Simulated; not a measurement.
# The cluster SnSe₄: trial inputs and their diagnosis

1 input was typed for the cluster SnSe₄. Each is run as it stands; the log then has to tell whether the result can be used.

The runs use an electronic-structure code, Gaussian basis; the settings change from run to run.

7 further runs of the same task are left out: 7 set aside as unsound or not needed. Runs told in other sessions of the task aren't counted.

### 1 The relaxed structure

The geometry comes from an earlier relaxation with PBE-D4/def2-SVP; it is a stationary point. Sn takes a core potential in def2 sets; no spin-orbit term is included.

5 atoms, charge 0, spin multiplicity 1.

Atoms are counted from 1 here; the program's logs count them from 0.

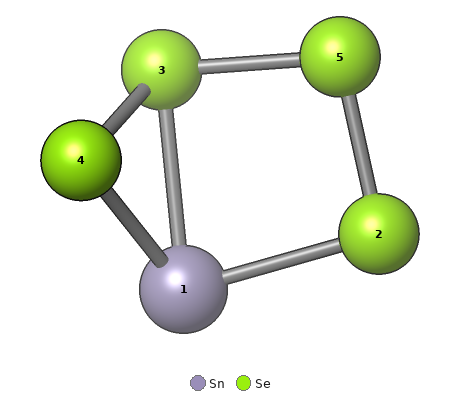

The structure; tin purple, selenium green; atoms are numbered from 1 in the order of the file.

### 2 Attempt 1

The input, in.yaml:

```yaml
crystal:
  periodic: [false, false, false]
  atoms:
    - {symbol: Sn, position_ang: [-0.112233, -1.502930, -1.054883]}
    - {symbol: Se, position_ang: [2.129191, -0.396283, 0.014316]}
    - {symbol: Se, position_ang: [-1.157464, 1.083084, -0.363372]}
    - {symbol: Se, position_ang: [-1.878489, -0.806350, 0.864136]}
    - {symbol: Se, position_ang: [1.018995, 1.622489, 0.539813]}
basis:
  gaussian: {orbitals: def2-mTZVPP}
magnetization: {spin_polarized: true, initial_magnetization: 1}
hamiltonian: {xc: {name: revPBE0}}
```

Run with:

```console
$ dft run in.yaml --threads 4 --pin off --events-out ev --progress --plain --max-ram 4787MiB
```

Log:

```text
Error: a molecule whose nuclei and cores have a total charge of 158 cannot have a net charge of 0 together with 1 unpaired electrons
```

Wall time 0.05 s (4 threads of Arm Neoverse V2, shared host).

Diagnosis: Refused before any calculation. The number of unpaired electrons doesn't fit the electron count. Fix: make charge and initial_magnetization agree: an even electron count takes an even number of unpaired electrons.

### 3 How the tries ended

```
attempt                level    ended                                                            cause    time
      1  revPBE0/def2-mTZVPP  refused  the number of unpaired electrons doesn't fit the electron count  0.05 s
```

1 refused. A refusal costs next to no computing time.
